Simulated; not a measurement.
# The band structure of 2H-WTe₂ 5 layers, 2H (AA') in an electric field

2H-WTe₂ 5 layers, 2H (AA'); a = 3.502 Å in the plane. A PBE calculation by the program (a plane-wave cutoff of 420 eV and 18 × 18 × 1 k-points). The field stands at right angles to the layer. Each panel has its zero at its own valence-band top.

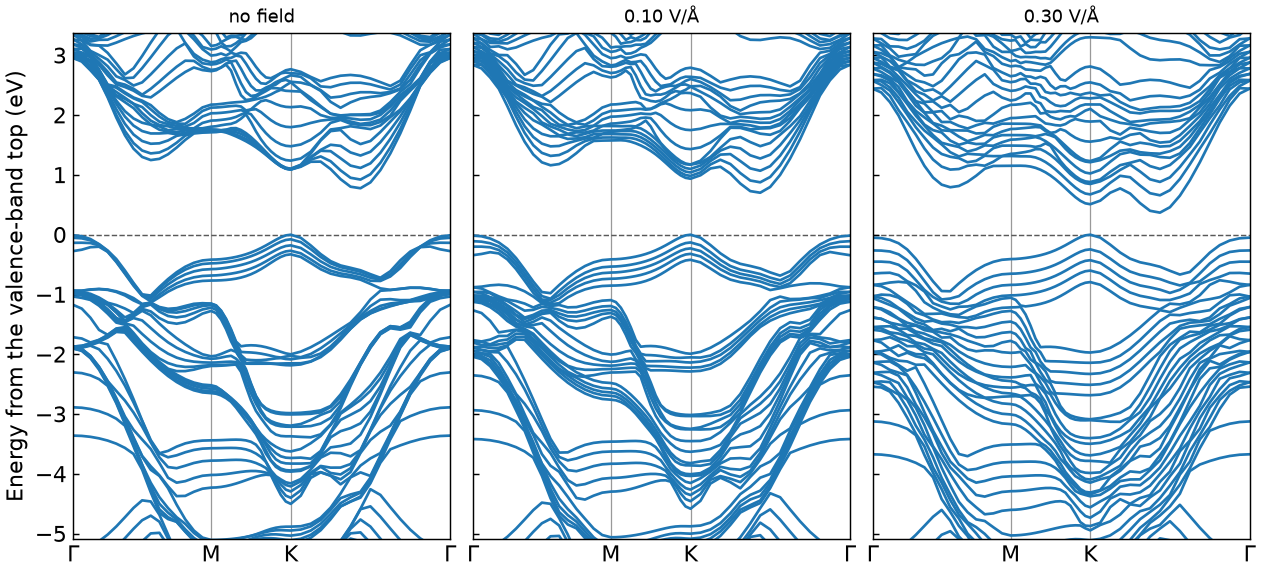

| field | gap on the path (eV) | smallest vertical gap (eV) | valence top | conduction bottom |
| --- | --- | --- | --- | --- |
| no field | 0.78 | 1.09 | K | between K and Γ (about 44 % of the way from K) |
| 0.10 V/Å | 0.70 | 0.94 | K | between K and Γ (about 44 % of the way from K) |
| 0.30 V/Å | 0.37 | 0.51 | K | between K and Γ (about 44 % of the way from K) |

The gap on this path is largest with no field, 0.78 eV, and smallest with 0.30 V/Å, 0.37 eV. Spin–orbit coupling is left out.

What the underlying runs cost (PBE-D3(BJ), Te2W, 15 atoms, k-mesh 18×18×1, cutoff 420 eV), all on 4 threads of Arm Neoverse V1, shared host:

| run | runs | wall time |
| --- | --- | --- |
| SCF, bands and DOS | 1 | 4.3 min |
| SCF and bands | 2 | 4.6 min each |
